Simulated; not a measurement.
# Static equation of state of random alloy of the diamond Ge-Sn line, x = 0.1562 (64 atoms)

The cell holds 64 atoms: 54 Ge and 10 Sn. Its edges and angles: a = 11.962 Å, b = 11.976 Å, c = 11.874 Å, α = 89.8°, β = 89.9°, γ = 88.2°. It derives from Ge (diamond Ge-Sn) and Sn, repeated 2×2×2. The starting structure: Diamond Ge-Sn: 64 atoms, 10 of 64 Ge sites given to Sn at random, cell and internal coordinates interpolated linearly between the end members (Vegard's rule); not relaxed, displaced by a Gaussian of 0.02 Å. Lattice constants are starting values near those of PBE.

Calculated with an electronic-structure code: Kohn-Sham DFT, PBE, PAW (set soft_2), plane waves; cutoff 420 eV, Γ point, fermi-dirac smearing of 0.05 eV. Cell and atoms were relaxed first, to V0 = 26.567 Å³ an atom at a residual P0 = 0.001 GPa. The cell was then scaled evenly, and the atoms were relaxed at each volume.

```
volume (Å³/atom)  pressure (GPa)
          23.910           6.457
          24.973               ?
          25.770           1.584
          27.364          -1.350
          28.161          -2.537
```

**Question.** Fit the third-order Birch–Murnaghan equation to the rows given and interpolate to the withheld row.

**Working.**

Take the Eulerian strain f = ½[(V0/V)^(2/3) − 1] and the normalised pressure F = (P − P0) / [3f(1 + 2f)^(5/2)]. The third-order Birch–Murnaghan equation is then the line F = B0 + (3/2)B0(B′ − 4) f, so u = f and v = F.

```
      u = f  v = F (GPa)
  0.0363831      49.6279
  0.0102572      48.9200
-0.00975636      48.4665
 -0.0190506      48.9264
```

With n = 4: mean u = 0.00445834, mean v = 48.9852, Σ(u − ū)² = 0.0018075, Σ(u − ū)(v − v̄) = 0.028895. Slope b = 0.028895 / 0.0018075 = 15.986; intercept a = v̄ − b ū = 48.914.

So B0 = a = 48.9 GPa and B′ = 4 + 2b/(3a) = 4.22. At the withheld volume f = 0.02106, F = a + b f = 49.25 GPa, and P = P0 + 3f(1 + 2f)^(5/2) F.

Prediction at 24.973: 3.450 GPa. The run gave 3.450 GPa, so the fit is low by 3.2e-4 GPa (0.0093 % of the value).

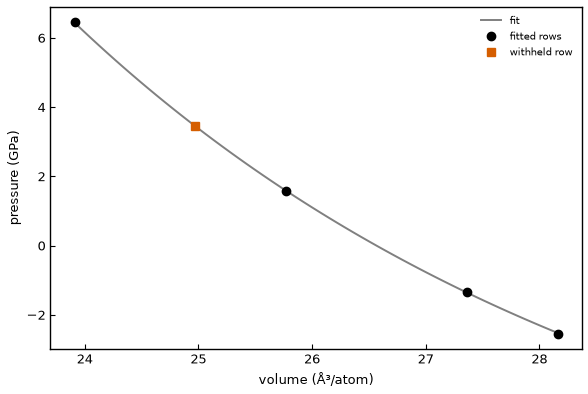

The fit, the rows that it rests on and the withheld row.

B′ = 4.2 lies in the range of 3 to 6 that is common for dense crystals. Among the rows given, the largest miss of the fit is at 23.910, by 0.017 GPa (0.19 % of the range of the table).

Limits: Static cells at zero temperature; the cell shape is held. The program notes that the SCF threshold of these relaxations is loose for the stress. Only the Γ point is sampled, in a cell whose shortest periodic width is 12 Å, which is coarse for a cell with partly filled levels.

Wall times in the study that this comes from, which may hold more runs than are used here (PBE, Sn5Ge27, 64 atoms, k-mesh 1×1×1, cutoff 420 eV), all on 4 threads of Arm Neoverse V1, shared host:

| run | runs | wall time |
| --- | --- | --- |
| SCF and DOS | 1 | 44 s |
| relaxation of atoms | 5 | 64 to 96 s each |

[Logs are printed without paths, hosts, clocks, repeated set-up lines and the standing remarks that a program may print on its own settings, such as how far it seeks lower states.]

[Hosts, paths, dates, database ids (printed as entryN), source tags and the programs' standing remarks are cut or masked in the printed files.]
